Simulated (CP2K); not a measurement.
**GFN2-xTB run of CH7BGeN2 (SMILES BN/C=[N]/[GeH3])**

Aim: the vertical ionisation energy of CH7BGeN2 at GFN2-xTB, from 2 runs. 

The calculation is run with CP2K 2026.2.

5 further runs of the same task are left out: 1 that didn't finish, 4 set aside as unsound or not needed.

## Step 1: The structure to begin with

CH7BGeN2: 12 atoms, total charge 0, spin state singlet. As SMILES, `BN/C=[N]/[GeH3]`. Geometry: a rough force-field guess. This is one conformer, not always the lowest.

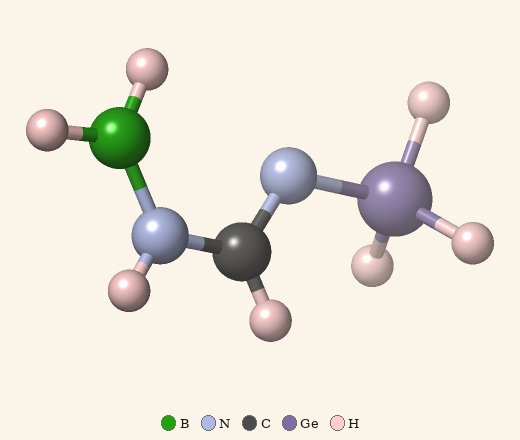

The structure, seen from a chosen angle (boron green, nitrogen light blue, carbon dark grey, germanium purple, hydrogen pink).

## Step 2: A single-point energy at GFN2-xTB

Input file gas.inp:

```
&GLOBAL
    PROJECT_NAME gas
    RUN_TYPE ENERGY
    PRINT_LEVEL MEDIUM
&END GLOBAL
&FORCE_EVAL
    METHOD QUICKSTEP
    &DFT
        CHARGE 0
        MULTIPLICITY 1
        ! Quickstep
        &QS
            METHOD XTB
            EPS_DEFAULT 1.0E-10
            &XTB
                GFN_TYPE TBLITE
                &TBLITE
                    METHOD GFN2
                &END TBLITE
                CHECK_ATOMIC_CHARGES F
            &END XTB
        &END QS
        ! no periodic images
        &POISSON
            PERIODIC NONE
            POISSON_SOLVER ANALYTIC
        &END POISSON
        &SCF
            SCF_GUESS ATOMIC
            EPS_SCF 1.0E-07
            MAX_SCF 150
            ADDED_MOS 2
            &DIAGONALIZATION
                ALGORITHM STANDARD
            &END DIAGONALIZATION
            &MIXING
                METHOD DIRECT_P_MIXING
                ALPHA 0.4
            &END MIXING
            &SMEAR ON
                METHOD FERMI_DIRAC
                ELECTRONIC_TEMPERATURE [K] 300
            &END SMEAR
        &END SCF
        ! extra output
        &PRINT
            &MOMENTS
                PERIODIC F
                REFERENCE COM
                MAX_MOMENT 1
            &END MOMENTS
            &MO ON
                ENERGIES T
                OCCUPATION_NUMBERS T
                NDIGITS 6
                &EACH
                    QS_SCF 0
                &END EACH
                ADD_LAST NUMERIC
            &END MO
            &HIRSHFELD OFF
            &END HIRSHFELD
        &END PRINT
    &END DFT
    &SUBSYS
        &CELL
            ABC [angstrom] 12.8 13.9 11.7
            PERIODIC NONE
        &END CELL
        &COORD
            UNIT bohr
            B     -1.0164837     4.1751609     1.7582012
            N     -2.3249301     1.6349910     1.6994307
            C     -1.2549671    -0.5096591     0.4815022
            N      1.1062457    -0.3218204    -0.6406172
            Ge     2.4494630    -3.1516852    -2.2274202
            H      0.8620931     4.6523167     0.7470087
            H     -2.0962732     5.9549050     2.7658032
            H     -3.9873221     1.4499869     2.5866571
            H     -2.1733740    -2.2729626     0.6513886
            H      5.0055066    -2.3470398    -3.3436814
            H      2.8818323    -5.2364311    -0.1623275
            H      0.6940964    -4.1316972    -4.2515058
        &END COORD
        &TOPOLOGY
            &CENTER_COORDINATES
            &END CENTER_COORDINATES
        &END TOPOLOGY
    &END SUBSYS
&END FORCE_EVAL
```

Command:

```console
OMP_NUM_THREADS=1 cp2k.psmp -i gas.inp > gas.out 2>&1
```

The program printed:

```text
CP2K| version string:                                       CP2K version 2026.2
[...]
 GLOBAL| Method name                                                        CP2K
[...]
 GLOBAL| Run type                                                         ENERGY
[...]
                             - Atoms:                                         12
[...]
                             - Spherical basis functions:                     32
[...]
 Number of electrons:                                                         28
[...]
  *** SCF run converged in    21 steps ***
[...]
  Fermi energy:                                                -0.31250309728153
[...]
 TB_DIPOLE| Moment [Debye]         -2.03442480       0.28458408       1.00952974
 TB_DIPOLE| Derivative [a.u.]       0.00000000       0.00000000       0.00000000
[...]
 ENERGY| Total FORCE_EVAL ( QS ) energy [hartree]            -14.691180979545681
[...]
```

It took 1 s on 1 thread of Intel Xeon 6975P-C (Granite Rapids), shared host; peak memory 0.19 GiB.

## Step 3: The doublet cation

Input file molecule.inp:

```
&FORCE_EVAL
   METHOD Quickstep
   &DFT
      CHARGE 1
      MULTIPLICITY 2
      LSD T
      &QS
         METHOD XTB
         EPS_DEFAULT 1.0E-10
         &XTB
            GFN_TYPE TBLITE
            &TBLITE
               METHOD GFN2
            &END TBLITE
            CHECK_ATOMIC_CHARGES F
         &END XTB
      &END QS
      &POISSON
         PERIODIC NONE
         POISSON_SOLVER ANALYTIC
      &END POISSON
      &SCF
         SCF_GUESS ATOMIC
         EPS_SCF 1.0E-07
         MAX_SCF 150
         ADDED_MOS 4
         &DIAGONALIZATION
            ALGORITHM STANDARD
         &END DIAGONALIZATION
         &MIXING
            METHOD DIRECT_P_MIXING
            ALPHA 0.4
         &END MIXING
      &END SCF
      &PRINT
         &MOMENTS
            PERIODIC F
            REFERENCE COM
            MAX_MOMENT 1
         &END MOMENTS
         &MO ON
            ENERGIES T
            OCCUPATION_NUMBERS T
            NDIGITS 6
            &EACH
               QS_SCF 0
            &END EACH
            ADD_LAST NUMERIC
         &END MO
         &HIRSHFELD OFF
         &END HIRSHFELD
      &END PRINT
   &END DFT
   &SUBSYS
      &CELL
         ABC [angstrom] 12.8 13.9 11.7
         PERIODIC NONE
      &END CELL
      &COORD
         UNIT bohr
         B     -1.0164837     4.1751609     1.7582012
         N     -2.3249301     1.6349910     1.6994307
         C     -1.2549671    -0.5096591     0.4815022
         N      1.1062457    -0.3218204    -0.6406172
         Ge     2.4494630    -3.1516852    -2.2274202
         H      0.8620931     4.6523167     0.7470087
         H     -2.0962732     5.9549050     2.7658032
         H     -3.9873221     1.4499869     2.5866571
         H     -2.1733740    -2.2729626     0.6513886
         H      5.0055066    -2.3470398    -3.3436814
         H      2.8818323    -5.2364311    -0.1623275
         H      0.6940964    -4.1316972    -4.2515058
      &END COORD
      &TOPOLOGY
         &CENTER_COORDINATES
         &END CENTER_COORDINATES
      &END TOPOLOGY
   &END SUBSYS
&END FORCE_EVAL
&GLOBAL
   PROJECT_NAME molecule
   RUN_TYPE ENERGY
   PRINT_LEVEL MEDIUM
&END GLOBAL
```

Command:

```console
OMP_NUM_THREADS=1 cp2k.psmp -i molecule.inp > molecule.out 2>&1
```

The program printed:

```text
CP2K| version string:                                       CP2K version 2026.2
[...]
 GLOBAL| Method name                                                        CP2K
[...]
 GLOBAL| Run type                                                         ENERGY
[...]
                             - Atoms:                                         12
[...]
                             - Spherical basis functions:                     32
[...]
 Number of electrons:                                                         14
[...]
  *** SCF run converged in    30 steps ***
[...]
  Fermi energy:                                                -0.59129206495493
[...]
 TB_DIPOLE| Moment [Debye]         -2.99886378       1.92900810       2.36248941
 TB_DIPOLE| Derivative [a.u.]       0.00000000       0.00000000       0.00000000
[...]
 ENERGY| Total FORCE_EVAL ( QS ) energy [hartree]            -14.208160761004580
[...]
```

Run time: 1.1 s. Hardware: 1 thread of Intel Xeon 6975P-C (Granite Rapids), shared host; peak memory 0.19 GiB.

## Step 4: Outcome

Level: GFN2-xTB.

| quantity | value |
| --- | --- |
| singlet CH7BGeN2: total energy | -14.69118 Eh |
| singlet CH7BGeN2: dipole moment (from atomic charges alone) | 2.29 D |
| singlet CH7BGeN2: HOMO energy | -9.97 eV |
| singlet CH7BGeN2: LUMO energy | -7.61 eV |
| singlet CH7BGeN2: HOMO–LUMO gap | 2.36 eV |
| doublet cation: total energy | -14.20816 Eh |
| doublet cation: HOMO energy (highest over α and β) | -16.20 eV |
| doublet cation: LUMO energy (lowest over α and β) | -15.98 eV |
| vertical ionisation energy (to the doublet cation) | 13.144 eV |

Removing an electron at fixed nuclei costs 13.14 eV (303 kcal/mol). xTB total energies overstate such differences by several eV unless an empirical shift is taken off; none is applied here. The dipole (singlet CH7BGeN2) comes from point charges on the atoms alone, without atomic dipoles, so it is partial.
